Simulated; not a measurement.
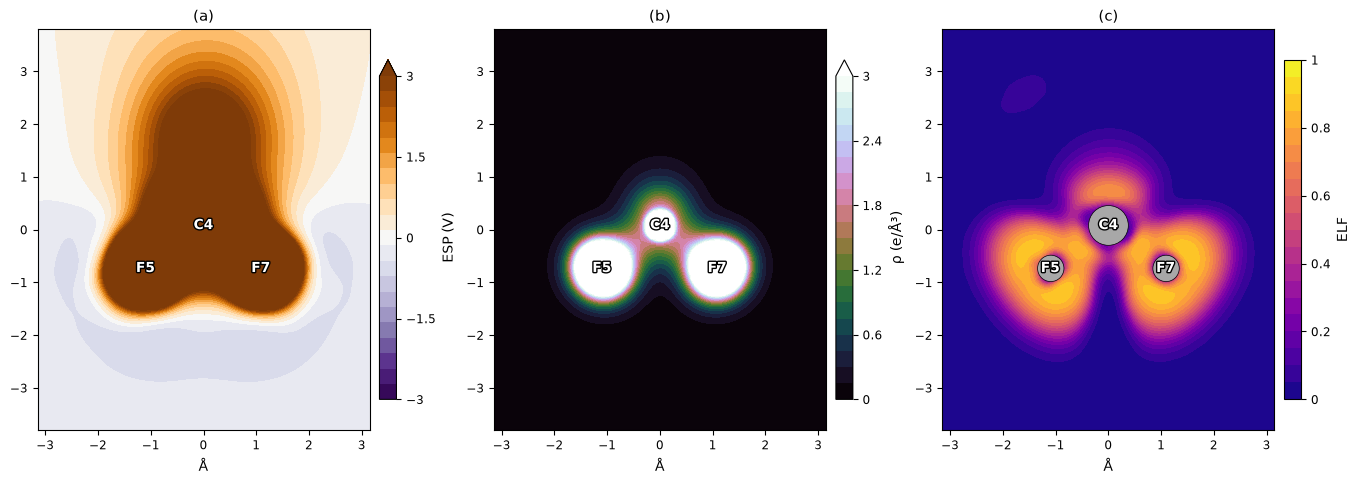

*CH2AlF3 (AlH2(CF3)). (a) molecular electrostatic potential; (b) electron density; (c) ELF on the plane of atoms F5, C4 and F7. Grey discs cover the atomic cores in the ELF map.*

Geometry: PBE-D4/def2-SVP.

Level of theory: RKS PBE0-D4/def2-TZVP.

```csv
atom,x (Å),y (Å),z (Å)
Al,0.5846,1.0134,0.0147
H,2.1763,0.9380,-0.0051
H,-0.2614,2.3618,-0.0571
C,-0.4332,-0.7409,0.0410
F,0.1972,-1.7462,0.7121
F,-0.5713,-1.1678,-1.2611
F,-1.6922,-0.6583,0.5555
```

### Interpret the plot.

The section cuts through C and F sites. C–F (1.36 Å): ρ at the midpoint is about 2.2 e/Å³, with its minimum of 1.8 e/Å³ about 0.5 Å from C; the ELF peaks at about 0.80 between the atoms: a polar covalent bond. The ELF also peaks beside F7 and F5, away from the bonds: lone-pair regions. Outside the dense part of the molecule the potential is most negative (−0.6 V) near F5 and F7.

Cost: the PBE0-D4/def2-TZVP single point behind this (7 atoms in its input) took 2.4 s on 4 threads of Intel Xeon Platinum 8259CL. Command: `dft run in.yaml --threads 4 --pin off --events-out ev --progress --plain --max-ram 3916MiB`. The host was shared, and the program was a development build.
